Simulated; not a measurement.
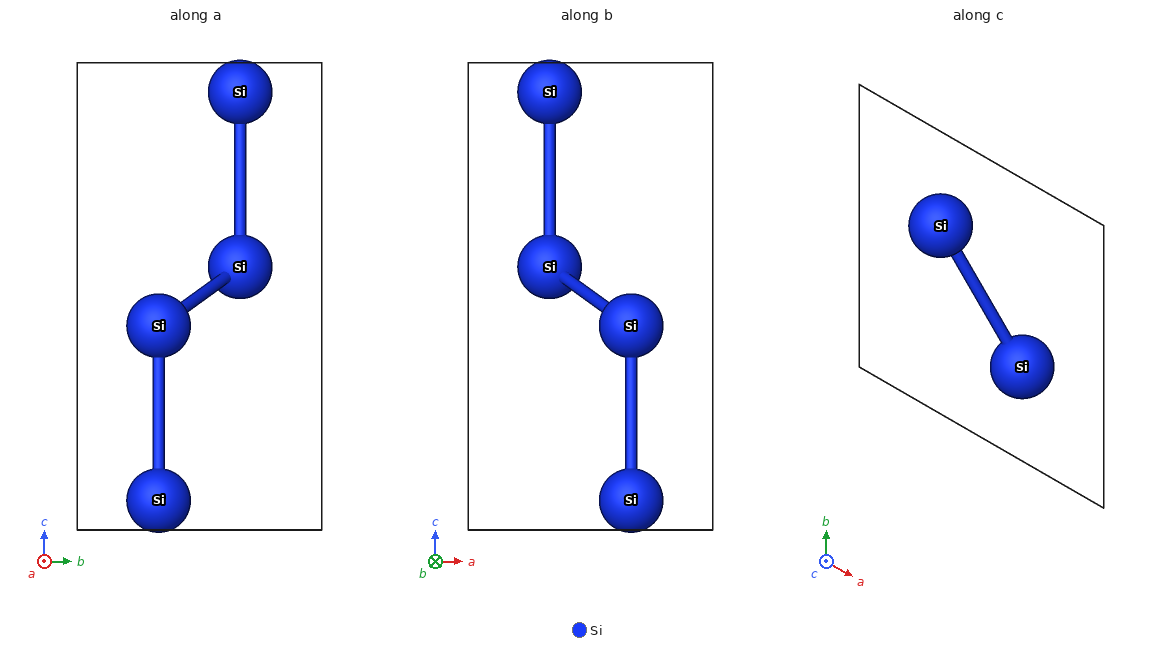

Drawn in the ball-and-stick manner and seen along the a axis, along the b axis and along the c axis. The wireframe shows the conventional unit cell.

Lattice parameters: a = 3.7672 Å, b = 3.7672 Å, c = 6.2337 Å, α = 90.000°, β = 90.000°, γ = 120.000°.

### Give the structure in the form of a CIF with its space group and independent sites, with free fractional coordinates to two decimals.

```cif
data_structure
_symmetry_space_group_name_H-M 'P 63/m m c'
_symmetry_Int_Tables_number 194
_cell_length_a 3.7672
_cell_length_b 3.7672
_cell_length_c 6.2337
_cell_angle_alpha 90.000
_cell_angle_beta 90.000
_cell_angle_gamma 120.000
_cell_volume 76.61
loop_
_atom_site_label
_atom_site_type_symbol
_atom_site_symmetry_multiplicity
_atom_site_Wyckoff_symbol
_atom_site_fract_x
_atom_site_fract_y
_atom_site_fract_z
_atom_site_occupancy
Si1 Si 4 f 0.3333 0.6667 0.56 1
```

It goes back to a structure type filled with this element by a generator (whether the element takes this form wasn't checked). Earlier steps of the study may have refined or changed the cell and positions. The program was used for an electronic-structure calculation on it.

Run time: the run behind this (4 atoms in its input) took 14 min on one NVIDIA H100 GPU, with 2 threads of AMD EPYC 7R13 (Zen 3). The host was shared, and the program was a development build.
